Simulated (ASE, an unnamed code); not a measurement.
**What do other settings change for Σ7 (111) twist boundary in ZrO2 (126 atoms)?**

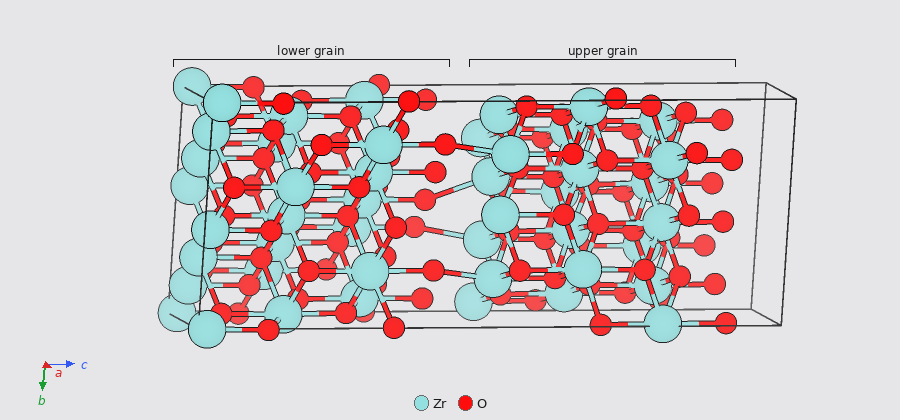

The cell (zirconium light teal, oxygen red). Bonds to atoms that aren't drawn are left out. Some periodic images of atoms are drawn too.

The cell holds 126 atoms: 42 Zr and 84 O. Its edges and angles: a = 9.485 Å, b = 9.485 Å, c = 20.503 Å, α = 90.0°, β = 90.0°, γ = 120.0°. It derives from ZrO2 (fluorite-type). Fluorite-type ZrO2 (a = 5.07 Å); two grains turned against each other by 38.21 deg about [111]; 1 x 1 coincidence cells, 1 lattice periods a grain, two boundaries a cell, upper grain shifted by [0, 0.233] of the boundary cell and opened by 1.47 Å, no atom removed; not relaxed, displaced by a Gaussian of 0.02 Å. Regions: lower grain, 63 atoms (21 Zr and 42 O); upper grain, 63 atoms (21 Zr and 42 O).

Geometry: as built.

Reference run: Kohn-Sham DFT, PBE, PAW (set soft_2), plane waves (unnamed code), cutoff 420 eV, k-mesh 2×2×1, fermi-dirac smearing of 0.05 eV.

```
r.m.s. force component                           : 1.606 eV/Å
pressure                                         : -2.999 GPa
spacing of highest filled and lowest empty level : 0.0404 eV
SCF cycles                                       : 16
time                                             : 4.8 min on 4 threads of Arm Neoverse V2, shared host
```

**Question.** The same geometry is run again with each of these changes. How far do the results move, and how long does each run take?
- k-mesh 3×3×2
- cutoff 350 eV
- dispersion D4
- support functions low

Differences are against the plane-wave reference (Kohn-Sham DFT, PBE, PAW (set soft_2), plane waves), whose r.m.s. force component is 1.61 eV/Å. Energies are set beside the reference only for runs with its functional, potentials and electron count. The program adds a Pulay correction for the finite basis to its stress, so pressure follows the cutoff otherwise than in a code without one. Times are for 4 threads of Arm Neoverse V2, shared host. The reference's time includes the DOS and grids, which some other runs skip.

```tsv
run	Δ force, r.m.s. (meV/Å)	share of r.m.s. force (%)	Δ energy (meV/atom)	Δ pressure (GPa)	cycles	time	host memory (GiB)
reference	-	-	-	-	16	4.8 min	9.6
k-mesh 3×3×2	8.25	0.514	0.234	0.0012	16	22 min	9.8
cutoff 350 eV	8.44	0.525	59.9	0.138	16	3.7 min	10.0
dispersion D4	18.8	1.17	-	-2.79	16	4.6 min	9.7
support functions low	1.27	0.0794	-4.76	-0.0086	24	6.7 min	4.6
```

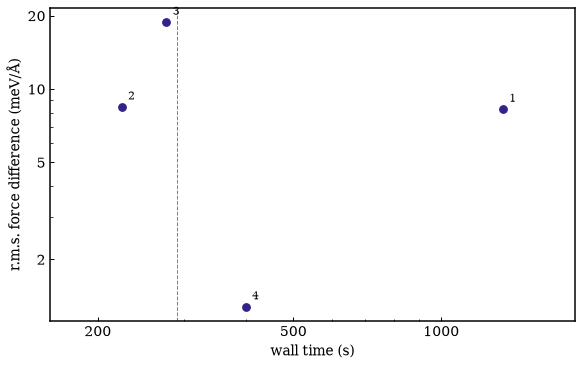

Force difference from the reference against wall time; the dashed line marks the reference's time. Points: 1 k-mesh 3×3×2; 2 cutoff 350 eV; 3 dispersion D4; 4 support functions low.

The change to dispersion D4 moves the forces by 19 meV/Å r.m.s. (1.2 %). Among numerical settings the force difference runs from 1.3 meV/Å (support functions low) to 8.4 meV/Å (cutoff 350 eV). At 126 atoms the run with support functions low takes roughly 1.4 times the time of plane waves (whose run also made extra analyses, so the like-for-like ratio is larger), in 24 SCF cycles against 16. Differences between support functions and plane waves include what basis error the plane-wave run still has. 

[Logs are printed without paths, hosts, clocks, repeated set-up lines and the standing remarks that a program may print on its own settings, such as how far it seeks lower states.]

[Hosts, paths, dates, database ids (printed as entryN), source tags and the programs' standing remarks are cut or masked in the printed files.]
